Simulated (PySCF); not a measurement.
**triplet AlHSClF: levels of theory compared**

Aim: a comparison of 6 runs (U-revPBE/6-311+G**, U-wB97X/6-311+G**, UB3LYP/6-311+G**, UBLYP/6-311+G**, UM06-2X/6-311+G**, UTPSS/6-311+G**) of triplet AlHSClF. Input form: a Python script.

Program for the calculation: PySCF 2.14.0.

5 further runs of the same task are left out: 5 set aside as unsound or not needed.

### Step 1. Starting point

The species is AlHSClF (5 atoms), meant as a triplet with charge 0. SMILES of the parent species: `[F][Al]([SH])[Cl]`. The coordinates come from a PBE0-D4/def2-TZVP relaxation. This is one conformer, not always the lowest. That shape belongs to the parent species and isn't relaxed for this state.

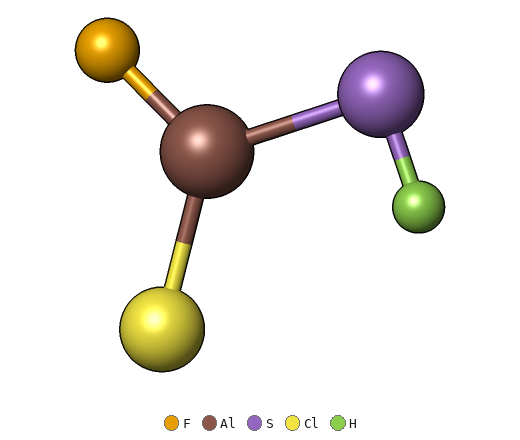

Viewed from a chosen angle; fluorine amber, aluminium brown, sulfur purple, chlorine yellow, hydrogen green.

### Step 2. A single-point energy at U-revPBE/6-311+G(d,p) (run 1)

geometry.xyz reads:

```xyz
5

F     -1.074800    -1.532300     1.120000
Al    -0.434500    -0.368700     0.162600
S      1.608200     0.228100     0.503500
Cl    -1.607500     0.476200    -1.328000
H      1.558300     1.123100    -0.499600
```

run.py reads:

```python
from pyscf import gto, dft

mol = gto.M(
    atom='geometry.xyz',
    charge=0,
    max_memory=1860,
    basis='6-311+g**',
    verbose=3,
    spin=2,
)

calc0 = dft.UKS(mol, xc='revpbe')
calc0.grids.level = 5
calc0.conv_tol = 1e-10
calc0.kernel()
if not calc0.converged:
    calc0 = calc0.newton().run(calc0.mo_coeff, calc0.mo_occ)

e_final = calc0.e_tot
print('Final energy', e_final)
```

Started as:

```bash
$ OMP_NUM_THREADS=1 python run.py
```

The log of the run:

```text
WARN: HOMO -0.0896771055497569 >= LUMO -0.297150755116173

WARN: HOMO -0.132203246777237 >= LUMO -0.143089388568587

WARN: HOMO -0.102053335709998 >= LUMO -0.249057604144378

WARN: HOMO -0.0988284433914115 >= LUMO -0.24379765830715

WARN: HOMO -0.100945234186577 >= LUMO -0.298779877140587

WARN: HOMO -0.102077945570544 >= LUMO -0.296310567958766

WARN: HOMO -0.102080899788378 >= LUMO -0.300761866347074

WARN: HOMO -0.101851044484599 >= LUMO -0.298411452455615

WARN: HOMO -0.102107400065857 >= LUMO -0.299905758025701

WARN: HOMO -0.102194513643194 >= LUMO -0.300147212145063

WARN: HOMO -0.102079700588622 >= LUMO -0.300715655540575

WARN: HOMO -0.102173453101476 >= LUMO -0.300868761400003

WARN: HOMO -0.102157756288202 >= LUMO -0.300748921207522

WARN: HOMO -0.102141659545942 >= LUMO -0.300661470358319

WARN: HOMO -0.102142592358409 >= LUMO -0.300721206039433

WARN: HOMO -0.102143542014879 >= LUMO -0.300713795689248

WARN: HOMO -0.102140415305623 >= LUMO -0.300709418385951

WARN: HOMO -0.102141936951289 >= LUMO -0.3007099555413

WARN: HOMO -0.102141766138256 >= LUMO -0.300710032890209

WARN: HOMO -0.102141798865028 >= LUMO -0.300710063497314

WARN: HOMO -0.102141780565818 >= LUMO -0.300710009291662

converged SCF energy = -1201.06935100631  <S^2> = 2.0035555  2S+1 = 3.0023694
Final energy -1201.0693510063113
```

It took 31 s on 1 thread of Intel Xeon 6975P-C (Granite Rapids), shared host; peak memory 0.68 GiB.

### Step 3. The energy at U-wB97X/6-311+G(d,p) (run 2)

calc.py reads:

```python
from pyscf import gto, dft

system = gto.M(
    atom='''
F     -2.031078    -2.895627     2.116493
Al    -0.821086    -0.696742     0.307269
S      3.039058     0.431047     0.951477
Cl    -3.037735     0.899888    -2.509556
H      2.944760     2.122351    -0.944107
''',
    unit='bohr',
    spin=2,
    max_memory=1860,
    basis='6-311+g**',
    verbose=3,
)

mf = dft.UKS(system)
mf.xc = 'wb97x'
mf.conv_tol = 1e-10
mf.grids.level = 5
mf.kernel()
if not mf.converged:
    mf = mf.newton().run(mf.mo_coeff, mf.mo_occ)

e_final = mf.e_tot
print('E = %.10f Eh' % e_final)
```

Started as:

```bash
$ OMP_NUM_THREADS=1 python calc.py
```

The log of the run:

```text
WARN: HOMO -0.0611932265769193 >= LUMO -0.351859968279485

WARN: HOMO -0.17920121139457 >= LUMO -0.285792699401055

WARN: HOMO -0.185369696175769 >= LUMO -0.237495648023796

WARN: HOMO -0.181609422486957 >= LUMO -0.205925654593401

WARN: HOMO -0.183830254403532 >= LUMO -0.201980825314635

WARN: HOMO -0.184645821123766 >= LUMO -0.20056496604154

WARN: HOMO -0.184679390054583 >= LUMO -0.199813408953005

WARN: HOMO -0.184699753971785 >= LUMO -0.199598882057302

WARN: HOMO -0.184675834072479 >= LUMO -0.199472991782429

WARN: HOMO -0.184688048325796 >= LUMO -0.199358418703284

WARN: HOMO -0.184672986943156 >= LUMO -0.199289881567026

WARN: HOMO -0.184681661697283 >= LUMO -0.199209876032043

WARN: HOMO -0.184685007959771 >= LUMO -0.199137299578268

WARN: HOMO -0.18465676771477 >= LUMO -0.19906851088318

WARN: HOMO -0.184656427778947 >= LUMO -0.199063977935751

WARN: HOMO -0.184655680346197 >= LUMO -0.199060926008514

WARN: HOMO -0.184656776166094 >= LUMO -0.199059616677999

WARN: HOMO -0.184656768724039 >= LUMO -0.199059336879401

WARN: HOMO -0.184656738741822 >= LUMO -0.199059266910496

WARN: HOMO -0.184656600433343 >= LUMO -0.199059175158737

converged SCF energy = -1201.26423014185  <S^2> = 2.0051161  2S+1 = 3.0034088
E = -1201.2642301418 Eh
```

Run time: 46 s. Hardware: 1 thread of Intel Xeon 6975P-C (Granite Rapids), shared host; peak memory 0.68 GiB.

Runs 3 to 5 aren't shown in full; the table further down has their settings and results.

### Step 4. A single-point energy at UTPSS/6-311+G(d,p) (run 6)

calc.py reads:

```python
from pyscf import gto, dft

mol = gto.M(
    atom='''
F     -1.074800    -1.532300     1.120000
Al    -0.434500    -0.368700     0.162600
S      1.608200     0.228100     0.503500
Cl    -1.607500     0.476200    -1.328000
H      1.558300     1.123100    -0.499600
''',
    verbose=4,
    max_memory=1860,
    basis='6-311+g**',
    spin=2,
)

myscf = dft.UKS(mol, xc='tpss')
myscf.grids.level = 5
myscf.conv_tol = 1e-10
myscf.kernel()
if not myscf.converged:
    myscf = myscf.newton().run(myscf.mo_coeff, myscf.mo_occ)

etot = myscf.e_tot
print(f'total energy: {etot:.8f} hartree')
```

Started as:

```bash
$ OMP_NUM_THREADS=1 python calc.py
```

The log of the run:

```text
PySCF version 2.14.0

[... 67 lines left out ...]
[... the frontier-level lines of each cycle are left out ...]
[... 22 lines left out ...]
[... 19 lines left out ...]
[... 23 lines left out ...]
[... 23 lines left out ...]
[... 1 line left out ...]
cycle= 18 E= -1201.38101197623  delta_E= -2.7e-10  |g|= 4.76e-06  |ddm|= 8.11e-05


cycle= 19 E= -1201.38101197625  delta_E= -1.68e-11  |g|= 2.73e-06  |ddm|= 3.42e-05


Extra cycle  E= -1201.38101197615  delta_E= 1e-10  |g|= 9.96e-06  |ddm|= 8.96e-05
converged SCF energy = -1201.38101197615  <S^2> = 2.0045074  2S+1 = 3.0030034
total energy: -1201.38101198 hartree
```

Run time: 62 s. Hardware: 1 thread of Intel Xeon 6975P-C (Granite Rapids), shared host; peak memory 0.7 GiB.

### Step 5. Overview of the runs

| run | level | energy (Eh) | dipole moment (D) | HOMO energy (eV) | ⟨S²⟩ | wall time |
| --- | --- | --- | --- | --- | --- | --- |
| 1 | U-revPBE/6-311+G** | -1201.069351 | 4.09 | -2.78 | 2.004 | 31 s |
| 2 | U-wB97X/6-311+G** | -1201.264230 | 5.87 | -5.02 | 2.005 | 46 s |
| 3 | UB3LYP/6-311+G** | -1201.365870 | 4.68 | -3.36 | 2.003 | 32 s |
| 4 | UBLYP/6-311+G** | -1201.315641 | 3.84 | -2.70 | 2.002 | 29 s |
| 5 | UM06-2X/6-311+G** | -1201.223362 | 5.84 | -4.18 | 2.006 | 56 s |
| 6 | UTPSS/6-311+G** | -1201.381012 | 4.34 | -2.76 | 2.005 | 62 s |

### Step 6. Outcome

| quantity | value |
| --- | --- |
| run 6: total energy | -1201.38101 Eh |
| run 6: dipole moment | 4.34 D |
| run 6: HOMO energy (highest over α and β) | -2.76 eV |
| run 6: ⟨S²⟩ | 2.005 |

The dipole moment (its size) runs from 3.84 D (UBLYP/6-311+G**) to 5.87 D (U-wB97X/6-311+G**). Totals of different functionals can't be ranked against each other. All runs together took 4.3 min, the longest 62 s.
